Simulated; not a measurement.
# AlP (honeycomb monolayer): converging the G0W0 gap

How do accuracy and time trade against each other in G0W0 on AlP (honeycomb monolayer)?

Calculated with an electronic-structure code; G0W0 on LDA, plane waves, PAW; PAW set soft_1.

## (1) Set-up

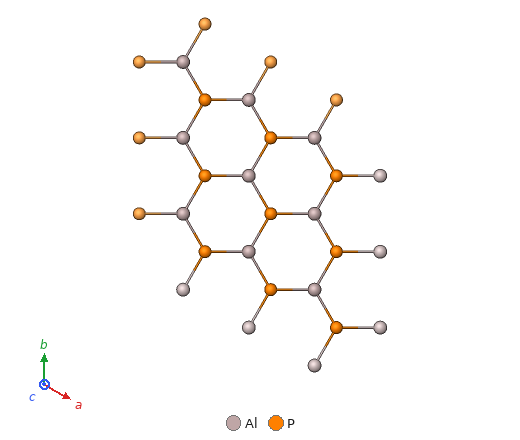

The starting structure, seen from above (aluminium light grey, phosphorus orange). 3×3×1 cells are drawn. Some periodic images of atoms are drawn too.

The cell holds 2 atoms: 1 Al and 1 P. Its edges and angles: a = 3.894 Å, b = 3.894 Å, c = 23.200 Å, α = 90.0°, β = 90.0°, γ = 120.0°. Vacuum lies along c.

The structure was relaxed with LDA. The runs that relaxed it are not among those shown. The Coulomb interaction is cut off across the vacuum.

## (2) 97 empty bands, screening to 27 eV

G0W0 replaces the xc potential by the self-energy, built once from these orbitals. Only a window of levels is corrected, while the sums run over the empty bands that the input names. This step takes PAW set soft_1 files.

Contents of input.yaml:

```yaml
crystal:
  lattice:
    - [3.8935174208, 0.0, 0.0]
    - [-1.9467587104, 3.3718849965, 0.0]
    - [0.0, 0.0, 23.2]
  atoms:
    - { symbol: Al, position: [0.3333333333, 0.6666666667, 0.4996058918] }
    - { symbol: P, position: [0.6666666667, 0.3333333333, 0.5003941082] }
  periodic: [true, true, false]
kpoints:
  mp_grid: { grid: [6, 6, 1] }
hamiltonian:
  xc: lda
  pseudopotentials: { kind: paw, paw: { folder: soft_1 }, xc_functional: pbe }
scf:
  occupations: { method: fixed }
gw:
  n_empty_bands: 97
  ecut_chi: 27.0
  qp_bands: [v2, c2]
  qp_kpoints: band_edges
  screening: { model: contour_deformation }
```

On the command line:

```console
> dft run input.yaml --threads 4 --pin off --max-ram 17510MiB --backend cpu --events-out ev --progress --plain --runs-dir out
```

Numbers of over 12 decimals in the logs are rounded to 6 here.

What it wrote:

```text
Engine: dft, aarch64-unknown-linux-gnu
Pseudopotentials: kind: paw
Pseudopotential: Al, paw, valence charge 3, recommended cutoff 420 eV (normal), soft_1/Al.paw
Pseudopotential: P, paw, valence charge 5, recommended cutoff 420 eV (normal), soft_1/P.paw
Functional definition: SPW92
  exchange = slater_x
  correlation = pw_c
Crystal: 2 atoms, lattice volume = 304.581 Å³
Basis set: ecut = 420 eV, 6005 PW (Γ)
Bands: 8, of which v1, the nominal top of the filled ones, is band 4 counted from 1 (3 counted from 0)
Symmetry: 6 space group operations
Space group: P3m1 (ITA 156), of the structure as read, at distance tolerance 6.7e-5 Å
k-points: 7 of 36 (time reversal used)
Non-local potential: Al, projectors of the file, l = 0: 2, l = 1: 2, l = 2: 1
Non-local potential: P, projectors of the file, l = 0: 2, l = 1: 2, l = 2: 1
PAW form: soft (Blöchl's): semilocal exchange-correlation on the pseudo side does not see the compensation charge
PAW frozen core: Al, regenerated for the run's functional, and the local potential with it (the file was generated under x = pbe(κ = 0.804, μ = 0.219515), c = pbe(β = 0.066725))
PAW frozen core: P, regenerated for the run's functional, and the local potential with it (the file was generated under x = pbe(κ = 0.804, μ = 0.219515), c = pbe(β = 0.066725))
PAW one-centre angular grid: Al, 110 points (default); XC on 64 Gauss nodes
PAW one-centre angular grid: P, 110 points (default); XC on 64 Gauss nodes
Initial density: superposition of atomic densities (neutral atoms: chi_scale 0, normalization atom)
Initial wavefunctions: pseudopotential atomic-orbital guess
Functional: x = slater, c = lda
SCF iter   1: F=—  HF=-1239.555542 eV  |F-HF|=—  |Δ(HF+E_count)|=         —  Δρ=2.02e-2  dr2=2.26e0  ethr=3.10e-3  ⟨swp⟩=7.7  Hψ=525  notcnv=0  defer=10
preconditioner: auto → none  [insulator: Δε(μ)=2.734 eV  Ē_g=9.662 eV  n_scr=10 (ndim 8)  ℏωp=6.0 eV  f_vac=0.735  ε∞_Penn≈1.4]
SCF iter   2: F=—  HF=-1238.816865 eV  |F-HF|=—  |Δ(HF+E_count)|=   7.39e-1  Δρ=7.76e-3  dr2=1.52e-1  ethr=3.10e-3  ⟨swp⟩=4.3  Hψ=208  notcnv=0  defer=12
SCF iter   3: F=—  HF=-1238.769497 eV  |F-HF|=—  |Δ(HF+E_count)|=   4.74e-2  Δρ=3.21e-3  dr2=2.72e-2  ethr=1.90e-3  ⟨swp⟩=2.9  Hψ=98  notcnv=0  defer=13
SCF iter   4: F=—  HF=-1238.765626 eV  |F-HF|=—  |Δ(HF+E_count)|=   3.87e-3  Δρ=1.50e-3  dr2=1.83e-2  ethr=3.40e-4  ⟨swp⟩=3.7  Hψ=118  notcnv=0  defer=14
SCF iter   5: F=—  HF=-1238.761178 eV  |F-HF|=—  |Δ(HF+E_count)|=   4.45e-3  Δρ=3.69e-4  dr2=3.81e-4  ethr=2.28e-4  ⟨swp⟩=2.7  Hψ=86  notcnv=0  defer=12
SCF iter   6: F=—  HF=-1238.761197 eV  |F-HF|=—  |Δ(HF+E_count)|=   1.98e-5  Δρ=6.51e-5  dr2=1.25e-5  ethr=4.77e-6  ⟨swp⟩=3.4  Hψ=130  notcnv=0  defer=14
SCF iter   7: F=—  HF=-1238.761195 eV  |F-HF|=—  |Δ(HF+E_count)|=   2.65e-6  Δρ=3.02e-5  dr2=2.30e-6  ethr=1.56e-7  ⟨swp⟩=2.6  Hψ=103  notcnv=0  defer=12
SCF iter   8: F=-1238.761194 eV  HF=-1238.761194 eV  |F-HF|=2.29e-8  |Δ(HF+E_count)|=   4.05e-7  Δρ=4.92e-6  dr2=5.74e-8  ethr=1.25e-9  ⟨swp⟩=10.7  Hψ=549  notcnv=0
SCF 1 converged in 8 iterations: F = -1238.761194 eV  dr2 = 5.74e-8
  greatest PAW one-centre occupation: 0.767 electrons in one spin orbital (limit 2), on the P atom at site 1 (counted from 0), in its partial waves of l = 0
NSCF: frozen V_eff on 7 k-points
G₀W₀ screening: q 1/7
[... further progress lines ...]
SCF converged after 8 iterations
Free energy (F): -1238.761194 eV
Harris-Foulkes:  -1238.761194 eV  (|F-HF|=2.29e-8)
Internal energy: -1238.761194 eV  (E = F + TS)
E sigma→0 (E₀):  -1238.761194 eV
Fermi energy:    -5.541726 eV
--- Per-component energies (eV) ---
  E_band       = -78.188758
  E_kinetic    = 90.603842
  E_local      = -2327.595391  (includes V_loc(G=0)·N_el)
  E_nonlocal   = 44.896945
  E_hartree    = 1107.668952
  E_xc         = -108.387637
  E_vxc        = -89.146551  (∫ρ·V_xc dr)
  E_paw        = -974.715666  (= ΣΔE_a)
  E_vpaw       = -12.288967  (= ΣTr[D̂ρ^β])
  E_aug_tail   = -0.000004  (compensation charges beyond the density's cutoff)
  E_ewald      = 928.594696
  E_core_change = 0.173068  (= ΣΔE_core)
  E_smearing   = -0.000000  (= −TS)
  E_closure    = -0.000000  (closes the sum)
  Σ components = -1238.761194   (vs F -1238.761194, Δ=0.00e0)
--- Band table (eV; the first three rows and the last of 7) ---
  k-point 0: bands = ["-16.2316", "-7.5360", "-6.4657", "-6.4657", "-3.1385", "-1.0817", "-0.9972", "-0.9972"]
  k-point 1: bands = ["-15.9783", "-7.9325", "-7.2557", "-6.7901", "-2.4169", "-1.2171 (-1.2171°)", "-0.3093", "-0.2206"]
  k-point 2: bands = ["-15.3289", "-9.9486", "-7.2922", "-6.4961", "-2.9575", "-1.9111", "-0.1776", "1.2444"]
  k-point 6: bands = ["-14.6299", "-10.6679", "-9.1427", "-5.5417", "-2.9438", "-0.2780", "0.4119", "0.7084"]
  ° read free of the cell's end (the report's vacuum.weakly_bound_levels)
--- G₀W₀: contour deformation, 5 samples at zero and on the imaginary axis and 2 off it, 36 q-points, 97 empty bands' worth ---
  eigenvalues of the whole cell's RPA ε∞ on this k-mesh (on a slab, of 1 + 4πα/V) = 1.1205, 2.2809, 2.2809; static W/v taken at q = 0 is 0.637205
  gw.qp_kpoints: band_edges: 6 of 7 stored k-points solved, in 1 pass; an edge of the gap read off the rows below is read off those points alone
    valence top: of the k-points left out ik 4 came nearest to being solved in a further pass, in band 4 (counted from 1, as in the quasiparticle table): it holds the edge there only if its correction is more favourable than any solved in that band by at least 1.035 eV; those differ by 0.284 eV
    conduction bottom: of the k-points left out ik 4 came nearest to being solved in a further pass, in band 6 (counted from 1, as in the quasiparticle table): it holds the edge there only if its correction is more favourable than any solved in that band by at least 1.476 eV; those differ by 0.553 eV
    ik  band        ε_KS         Σx   Σc(E_QP)       V_xc       Z   E_QP_lin       E_QP  E_QP is
     0     3     -6.4657   -16.4103     1.9509   -14.1873  0.7435    -6.7397    -6.7378  root
     0     4     -6.4657   -16.4103     1.9509   -14.1873  0.7435    -6.7397    -6.7378  root
     0     5     -3.1385    -7.0533    -3.1732   -11.4355  0.7668    -1.8847    -1.9295  root
     0     6     -1.0817    -2.5926    -2.1713    -5.4931  0.8181    -0.3388    -0.3524  root
     1     3     -7.2557   -13.3536     2.3077   -10.4264  0.6950    -7.8953    -7.8751  root
     1     4     -6.7901   -16.2770     2.0230   -13.9462  0.7388    -7.1005    -7.0980  root
     1     5     -2.4169    -6.3420    -3.2653   -10.8149  0.7584    -1.1579    -1.2093  root
     1     6     -1.2171    -3.7425    -2.8822    -7.5697  0.7741    -0.2394    -0.2721  root
     2     3     -7.2922   -16.2348     2.1937   -13.6796  0.7306    -7.6575    -7.6537  root
     2     4     -6.4961   -13.3603     1.9018   -10.9028  0.7174    -7.0633    -7.0518  root
     2     5     -2.9575    -6.2452    -3.2636   -10.7700  0.7603    -1.6455    -1.6963  root
     2     6     -1.9111    -5.2653    -3.1689    -9.4928  0.7419    -0.8034    -0.8525  root
     3     3     -7.4983   -16.2494     2.2726   -13.5954  0.7274    -7.8842    -7.8796  root
     3     4     -5.8673   -13.8304     1.7139   -11.6409  0.7299    -6.3497    -6.3429  root
     3     5     -3.2705    -6.2458    -3.1836   -10.6778  0.7631    -1.9750    -2.0221  root
     3     6     -3.0128    -4.7629    -2.8944    -8.6372  0.7600    -2.0038    -2.0329  root
     5     3     -8.3131   -15.6698     2.4340   -12.8010  0.7096    -8.7557    -8.7479  root
     5     4     -5.9214   -13.6590     1.6859   -11.4913  0.7295    -6.4103    -6.4032  root
     5     5     -2.6722    -5.1042    -3.0025    -9.1257  0.7520    -1.6185    -1.6532  root
     5     6     -1.7141    -6.5045    -3.5142   -11.3007  0.7411    -0.3610    -0.4322  root
     6     3     -9.1427   -15.4258     2.7795   -12.1557  0.6854    -9.6461    -9.6332  root
     6     4     -5.5417   -14.1007     1.6167   -12.0597  0.7354    -5.9709    -5.9660  root
     6     5     -2.9438    -4.8687    -3.0612    -8.9288  0.7520    -1.9125    -1.9448  root
     6     6     -0.2780    -2.9276    -3.2094    -7.0202  0.7553     0.6512     0.6051  root
```

Run time: 11 s. Hardware: 4 threads of Arm Neoverse V2, shared host; peak memory 0.81 GiB.

The column dr2 measures how far the density is from self-consistency, as an energy; F and HF (Harris–Foulkes) agree once it is small.

Numbers from this step:

- bands summed: 101
- plane waves in the screening matrix: 109
- q-points in the mesh: 36
- G0W0 gap on the mesh: 3.933 eV
- k of the valence top: 0.3333, 0.3333, 0
- k of the conduction bottom: 0, -0.5, 0
- starting gap on the mesh: 2.271 eV
- Z at the valence top: 0.7354
- Z at the conduction bottom: 0.7600
- least direct G0W0 gap on the computed points: 4.021 eV

The gap on the mesh goes from 2.27 eV to 3.93 eV, a correction of +1.66 eV, though a band edge has moved to another state.

## (3) 274 empty bands, screening to 54 eV

Another rung: the empty bands reach about as high as the screening cutoff, so the two stay in balance.

input.yaml: that of step 2 with these lines changed.

```diff
@@ -17,4 +17,4 @@
 gw:
-  n_empty_bands: 97
-  ecut_chi: 27.0
+  n_empty_bands: 274
+  ecut_chi: 54.0
   qp_bands: [v2, c2]
```

What it wrote:

```text
[...]
Crystal: 2 atoms, lattice volume = 304.581 Å³
Basis set: ecut = 420 eV, 6005 PW (Γ)
Bands: 8, of which v1, the nominal top of the filled ones, is band 4 counted from 1 (3 counted from 0)
Symmetry: 6 space group operations
[...]
k-points: 7 of 36 (time reversal used)
[...]
SCF iter   1: F=—  HF=-1239.555542 eV  |F-HF|=—  |Δ(HF+E_count)|=         —  Δρ=2.02e-2  dr2=2.26e0  ethr=3.10e-3  ⟨swp⟩=7.7  Hψ=525  notcnv=0  defer=10
[...]
SCF iter   8: F=-1238.761194 eV  HF=-1238.761194 eV  |F-HF|=2.29e-8  |Δ(HF+E_count)|=   4.05e-7  Δρ=4.92e-6  dr2=5.74e-8  ethr=1.25e-9  ⟨swp⟩=10.7  Hψ=549  notcnv=0
SCF 1 converged in 8 iterations: F = -1238.761194 eV  dr2 = 5.74e-8
[...]
NSCF: frozen V_eff on 7 k-points
G₀W₀ screening: q 1/7
[... further progress lines ...]
SCF converged after 8 iterations
Free energy (F): -1238.761194 eV
[...]
Internal energy: -1238.761194 eV  (E = F + TS)
E sigma→0 (E₀):  -1238.761194 eV
Fermi energy:    -5.541726 eV
[...]
--- Band table (eV; the first three rows and the last of 7) ---
[...]
° read free of the cell's end (the report's vacuum.weakly_bound_levels)
[...]
0     3     -6.4657   -16.4103     1.6286   -14.1873  0.7344    -7.0693    -7.0601  root
     0     4     -6.4657   -16.4103     1.6286   -14.1873  0.7344    -7.0693    -7.0601  root
     0     5     -3.1385    -7.0533    -3.3330   -11.4355  0.7582    -2.0572    -2.0893  root
     0     6     -1.0817    -2.5926    -2.2701    -5.4931  0.8154    -0.4415    -0.4513  root
     1     3     -7.2557   -13.3536     2.1319   -10.4264  0.6869    -8.0885    -8.0509  root
     1     4     -6.7901   -16.2770     1.7125   -13.9462  0.7302    -7.4190    -7.4084  root
     1     5     -2.4169    -6.3420    -3.4593   -10.8149  0.7513    -1.3694    -1.4034  root
     1     6     -1.2171    -3.7425    -3.0320    -7.5697  0.7708    -0.4005    -0.4219  root
[...]
6     3     -9.1427   -15.4258     2.5631   -12.1557  0.6797    -9.8767    -9.8497  root
     6     4     -5.5417   -14.1007     1.3438   -12.0597  0.7249    -6.2531    -6.2389  root
     6     5     -2.9438    -4.8687    -3.2544    -8.9288  0.7463    -2.1179    -2.1380  root
     6     6     -0.2780    -2.9276    -3.3520    -7.0202  0.7551     0.4928     0.4625  root
```

Elapsed: 52 s, on 4 threads; peak memory 2.1 GiB.

This step gave:

```
bands summed                                 : 278
plane waves in the screening matrix          : 285
q-points in the mesh                         : 36
G0W0 gap on the mesh                         : 4.012 eV
k of the valence top                         : 0.3333, 0.3333, 0
k of the conduction bottom                   : 0, -0.5, 0
starting gap on the mesh                     : 2.271 eV
Z at the valence top                         : 0.7249
Z at the conduction bottom                   : 0.7568
least direct G0W0 gap on the computed points : 4.101 eV
```

Against the run with 6×6×1 mesh, 97 empty bands, screening to 27 eV, PAW set soft_1 files, the gap moves by +0.08 eV.

## (4) 590 empty bands, screening to 90 eV

input.yaml: that of step 3 with these lines changed.

```diff
@@ -16,5 +16,6 @@
   occupations: { method: fixed }
+  convergence: { dr2_threshold: 1.0e-10 }
 gw:
-  n_empty_bands: 274
-  ecut_chi: 54.0
+  n_empty_bands: 590
+  ecut_chi: 90.0
   qp_bands: [v2, c2]
```

What it wrote:

```text
[...]
Crystal: 2 atoms, lattice volume = 304.581 Å³
Basis set: ecut = 420 eV, 6005 PW (Γ)
Bands: 8, of which v1, the nominal top of the filled ones, is band 4 counted from 1 (3 counted from 0)
Symmetry: 6 space group operations
[...]
k-points: 7 of 36 (time reversal used)
[...]
1     6     -1.2172    -3.7427    -3.1169    -7.5700  0.7697    -0.4905    -0.5068  root
[...]
6     3     -9.1429   -15.4258     2.4112   -12.1558  0.6779   -10.0417   -10.0018  root
     6     4     -5.5419   -14.1008     1.1636   -12.0598  0.7212    -6.4430    -6.4193  root
     6     5     -2.9439    -4.8687    -3.3291    -8.9289  0.7456    -2.1965    -2.2128  root
     6     6     -0.2781    -2.9276    -3.4184    -7.0203  0.7558     0.4212     0.3960  root
[key lines of the parts left out:]
SCF converged after 11 iterations
Free energy (F): -1238.761194 eV
Fermi energy:    -5.541864 eV
```

It took 4.1 min on 4 threads; peak memory 5.9 GiB.

This step gave:

```
bands summed                                 : 594
plane waves in the screening matrix          : 533
G0W0 gap on the mesh                         : 4.078 eV
k of the valence top                         : 0.3333, 0.3333, 0
k of the conduction bottom                   : 0, -0.5, 0
starting gap on the mesh                     : 2.271 eV
least direct G0W0 gap on the computed points : 4.207 eV
```

Against the run with 6×6×1 mesh, 274 empty bands, screening to 54 eV, PAW set soft_1 files, the gap moves by +0.07 eV.

(Continued in part 2 of 2.)

[Paths, hosts, dates, memory and timing lines, banners, echoed tables and standing remarks are left out of the program output.]

[Logs are printed without paths, hosts, clocks, repeated set-up lines and the standing remarks that a program may print on its own settings, such as how far it seeks lower states.]

[Runs of the session that timed out or met a known fault of the program may be left out.]

[Cells called generated may have been cut or substituted from an entry of the Crystallography Open Database or the Materials Project.]

[Hosts, paths, dates, database ids (printed as entryN), source tags and the programs' standing remarks are cut or masked in the printed files.]
